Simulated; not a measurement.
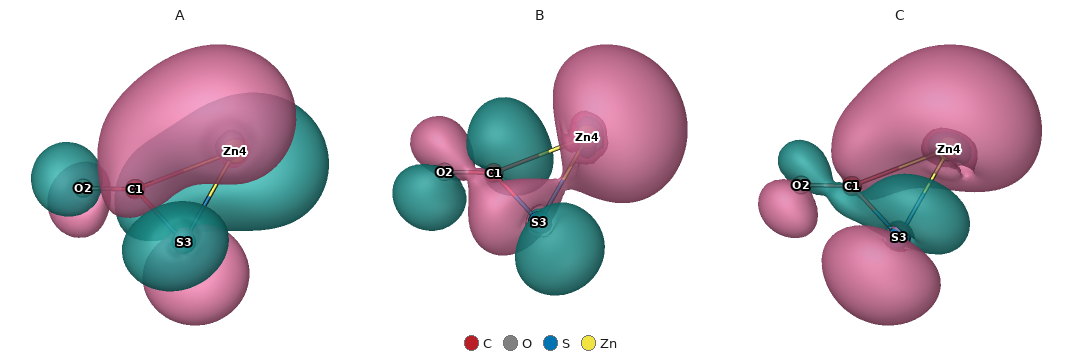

The picture shows: COSZn (SMILES O=[C]1[S][Zn]1) (triplet). Three frontier orbitals at ±0.06 Å⁻³ᐟ² (teal and pink are the two phases), in no order.

Geometry: B3LYP/6-31G*.

These are results of isolated molecule in a Gaussian basis; Kohn-Sham density functional theory, functional PBE0, not measurements.

```xyz
4

C    -0.8758   -1.8191   -1.7108
O    -1.3716   -0.8993   -2.2708
S    -1.3645   -2.9852   -0.4790
Zn    0.8107   -3.3378   -1.1918
```

Q: Order the three orbitals by energy and name them. All are α orbitals.

A: C is the HOMO−1 (α) (−6.76 eV). It lies mainly on Zn4 (about 50 %), S3 (about 35 %) and C1 (about 10 %). B is the HOMO (α) (−5.95 eV). It lies mainly on Zn4 (about 40 %), C1 (about 25 %), O2 (about 20 %) and S3 (about 20 %); it is symmetric in the molecular plane (an in-plane orbital: σ, lone-pair or in-plane π type). A is the LUMO (α) (−1.53 eV). It lies mainly on Zn4 (about 45 %), C1 (about 20 %), S3 (about 20 %) and O2 (about 10 %).

Q: What is the gap between the highest occupied and lowest empty α orbitals?

A: 4.42 eV between the orbital energies.

Run time: the run behind this (4 atoms in its input) took 32 s on one thread of Intel Xeon at 2.5 GHz (Skylake/Cascade Lake). Launch command: `dft run input.yaml --threads 1 --pin off --max-ram 2610MiB --events-out events.jsonl --progress --plain --runs-dir runs`. The host was shared with other jobs. The program was a development build.
